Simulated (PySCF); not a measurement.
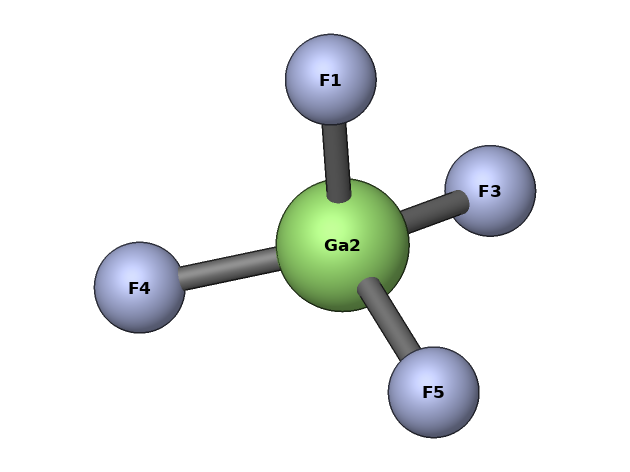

The questions are on isotropic NMR shieldings of the F atoms. Charge −1, singlet. Geometry: a frame of a GFN2-xTB molecular-dynamics simulation, not a minimum. Method: GIAO PBE0/pcSseg-1 NMR shielding, non-relativistic, gas phase (PySCF 2.14.0).

Which F atom is the most shielded (lowest chemical shift)?

Answer. F4 (407.0 ppm).

Which F atom is the least shielded (highest chemical shift)?

Answer. F5 (382.0 ppm).

How wide is the range of F shifts?

Answer. 25.0 ppm.

Give the isotropic NMR shieldings of the F atoms atom by atom.

| atom | σ (ppm) |
| --- | --- |
| F1 | 392.0 |
| F3 | 404.5 |
| F4 | 407.0 |
| F5 | 382.0 |

Run time: the PBE0/pcSseg-1 NMR shielding run behind this (5 atoms in its input) took 12 s of wall time on one thread (processor not recorded).
